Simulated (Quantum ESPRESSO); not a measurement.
# The band structure of SnS₂

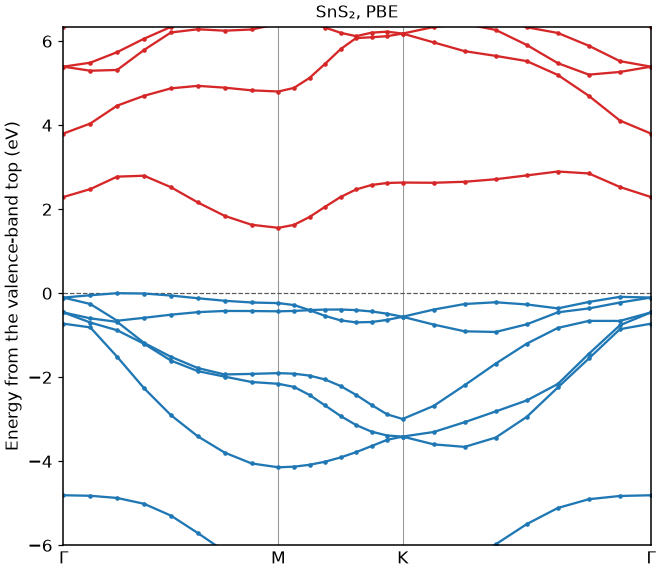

A single layer of SnS₂ with a hexagonal cell, 3.0 Å from its lowest to its highest nuclei, a = 3.705 Å in the plane. The bands below were calculated in Quantum ESPRESSO with the PBE functional (a plane-wave cutoff of 871 eV). Dots are the computed points. Zero is the top of the valence band.

Along this path the valence-band top lies between Γ and M (about 25 % of the way from Γ) and the conduction-band bottom at M. The gap between them is 1.56 eV and indirect; the smallest vertical gap is 1.79 eV, at M. The top valence bands (5 of them) reach down to −4.1 eV. Gaps from PBE tend to fall short of measured ones, often by a third or more. Spin–orbit coupling is left out.

| point | highest filled (eV) | lowest empty (eV) | difference (eV) |
| --- | --- | --- | --- |
| Γ | −0.10 | 2.29 | 2.39 |
| M | −0.24 | 1.56 | 1.79 |
| K | −0.56 | 2.63 | 3.19 |

Wall times in the study that this comes from, which may hold more runs than are used here (Quantum ESPRESSO's pw.x, PBE, SnS2, 3 atoms, cutoff 64 Ry), all on 4 MPI ranks of Arm Neoverse V2, shared host:

| run | k-mesh | wall time |
| --- | --- | --- |
| SCF | 9×9×1 | 11 s |
| bands at fixed density | – | 7.8 s |

Each time is that of one step. Some steps read the files of earlier runs, which need not all be listed here.

[This study's Quantum ESPRESSO runs used version 7.5.]
